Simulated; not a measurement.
```xyz
16

Ho    0.2529    0.9865    0.7634
S     2.6969    0.2657    0.6137
C     1.9979   -0.6455   -0.8231
H     0.8687   -0.6141   -0.9088
H     2.2240   -1.7279   -0.7510
H     2.4030   -0.2535   -1.7763
S    -0.4118    3.3101   -0.0062
C    -1.7428    2.4099   -0.9030
H    -1.7158    1.2912   -0.7710
H    -1.6651    2.5975   -1.9919
H    -2.7420    2.7312   -0.5502
S    -1.5154   -0.8672    0.8627
C    -0.3443   -2.1591    1.4641
H     0.6845   -1.7677    1.6396
H    -0.2742   -2.9768    0.7199
H    -0.7167   -2.5802    2.4180
```

Geometry: PBE-D4/def2-SVP.

Method: UKS PBE-D4/def2-TZVP.

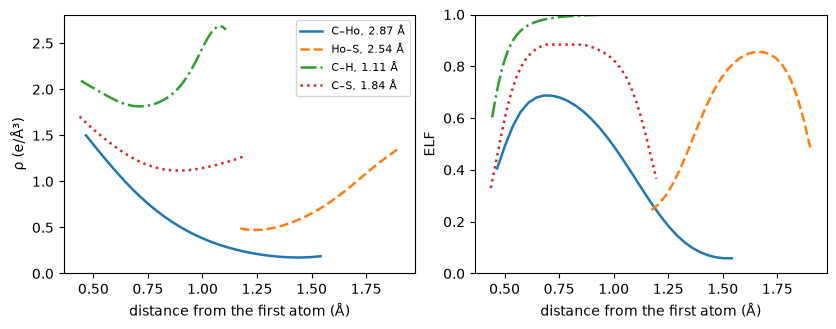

C3H9HoS3 (Ho(SMe)3) (quintet). Electron density and electron localisation function along straight lines between neighbouring atoms. The curves leave out the atomic cores.

> What can be read from the curves?

C–Ho (2.87 Å): ρ is about 0.17 e/Å³ halfway; the ELF is about 0.05 at the midpoint.
Ho–S (2.54 Å): ρ is about 0.47 e/Å³ halfway; the ELF peaks at about 0.85 in the valence shell of S, 0.9 Å from its nucleus, and is about 0.35 at the midpoint.
C–H (1.11 Å): ρ at the midpoint is about 1.9 e/Å³; the ELF climbs to about 1 towards the hydrogen, as it does in any bond to H; an ordinary covalent bond to hydrogen.
C–S (1.84 Å): ρ is about 1.1 e/Å³ halfway; the ELF peaks at about 0.90 between the atoms, as expected for a shared electron pair.

Run time: the PBE-D4/def2-TZVP single point behind this (16 atoms in its input) needed 2.2 min of wall time on 4 threads of Intel Xeon at 2.5 GHz. Command: `dft run in.yaml --threads 4 --pin off --events-out ev --progress --plain --max-ram 6963MiB`. The host was shared, and the program was a development build.
